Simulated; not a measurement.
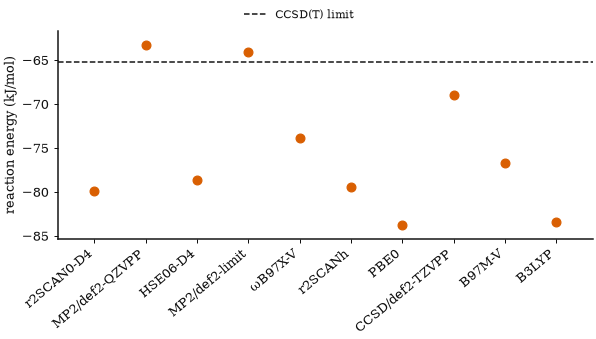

Electronic reaction energy of C₂H₆Br₂GaN (C[N](C)[Ga]([Br])[Br]) + HBr (Br) → GaBr₃ ([Br][Ga]([Br])[Br]) + C₂H₇N (CNC) (SMILES in brackets) at several levels (functionals in def2-TZVPP unless a basis is named), isolated molecules at PBE0-D4 triple-zeta geometries, minima by their frequencies, no zero-point or thermal terms. The line is frozen-core CCSD(T) at the basis limit (MP2 extrapolated from triple and quadruple zeta, plus CCSD(T) less MP2 in a smaller set). No dispersion term is added to r2SCANh, PBE0 and B3LYP. The distance of MP2/def2-QZVPP and CCSD/def2-TZVPP to the limit includes basis error.

### What do zero-point energy and temperature add?

Zero-point change 13.3 kJ/mol; at 298.15 K and 1 bar the CCSD(T) limit plus thermal terms gives an enthalpy of reaction of −54.8 and a free energy of −58.9 kJ/mol (harmonic PBE0-D4 modes, ideal gas).

### Give the values.

| level | kJ/mol | less CCSD(T) limit |
| --- | --- | --- |
| r2SCAN0-D4 | −79.9 | −14.7 |
| MP2/def2-QZVPP | −63.3 | 1.9 |
| HSE06-D4 | −78.7 | −13.5 |
| MP2/def2-limit | −64.1 | 1.1 |
| ωB97X-V | −73.9 | −8.7 |
| r2SCANh | −79.4 | −14.3 |
| PBE0 | −83.7 | −18.5 |
| CCSD/def2-TZVPP | −68.9 | −3.7 |
| B97M-V | −76.7 | −11.5 |
| B3LYP | −83.4 | −18.3 |
| CCSD(T) limit | −65.2 | 0.0 |

Known limits of this run: no scalar relativity up to krypton; outer-core shells are correlated without core-valence functions, which makes the correlated values less sure; one conformer of each flexible molecule.
